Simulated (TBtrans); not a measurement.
# Eigenchannels: alkanedithiol-2 between two carbon chains

The transmission of alkanedithiol-2 between two carbon chains is taken apart here into eigenchannels, independent ways through the junction (PBE in SIESTA and TBtrans, SZP basis). They are numbered by size at each energy, so that one number can stand for different waves at different energies. The atoms stand where they were built, without relaxation. Both spins are treated alike.

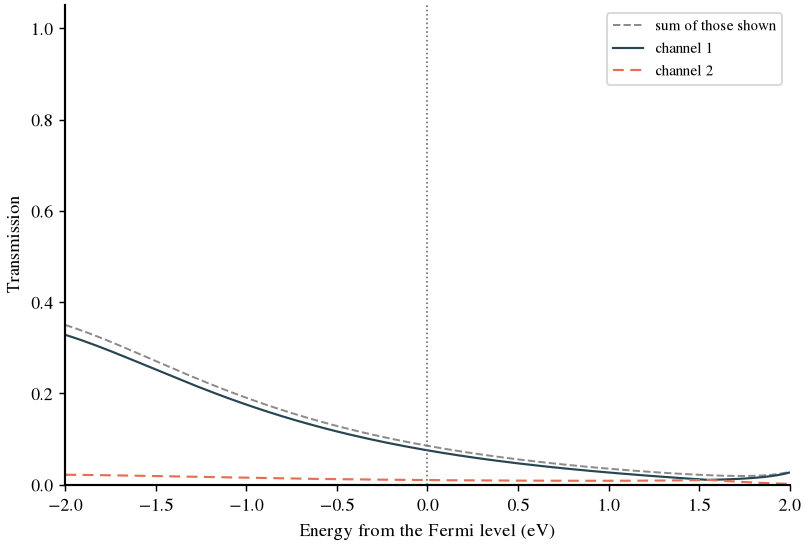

At the Fermi level channel 1, channel 2 and channel 3 pass 0.08, 0.01 and 0.00 of an electron wave for each spin; at low temperature one of them carries about 90 % of the current. The leads are straight, evenly spaced chains, which a free chain of such atoms needn't be.

Unless a measurement is named, the values are calculated.

The run (TBtrans, transmission, PBE, H2C9S, 24 atoms, k-mesh 1×1×2, basis SZP, transverse mesh 1×1) took 1.4 s on 4 MPI ranks of Arm Neoverse V2, shared host. The earlier runs whose files it reads are not counted.
